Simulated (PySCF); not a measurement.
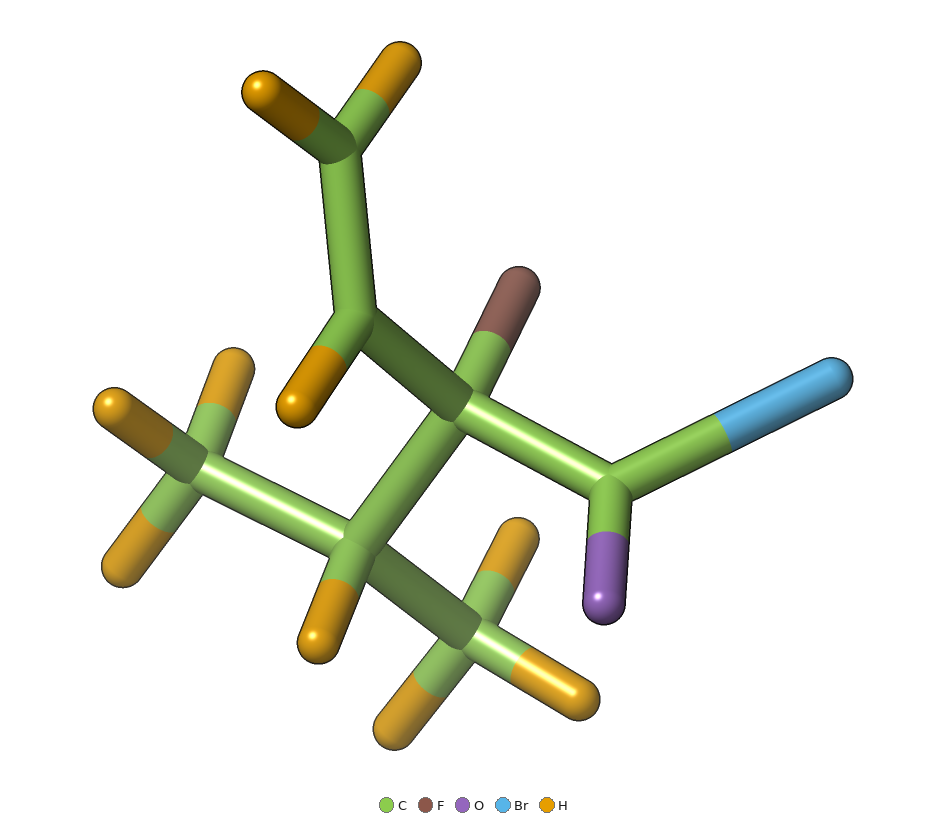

The computed structure is the end point of a GFN2-xTB optimisation. No frequency run is at hand to confirm it as a minimum. Properties computed with PBE0/pcSseg-1, gas phase (PySCF 2.14.0).

> What is the dipole moment?

2.83 D.

> Give the HOMO energy (Kohn–Sham orbital) at this level.

−8.01 eV.

> Estimate the LUMO energy (Kohn–Sham orbital).

−1.50 eV.

The geometry is semi-empirical. Around Br such bond lengths and angles can be off by a tenth of an ångström or more and by several degrees, and values that hang on the shape move with them.

Run time: the PBE0/pcSseg-1 NMR shielding run behind this (20 atoms in its input) took 3 min of wall time on one thread (processor not recorded).
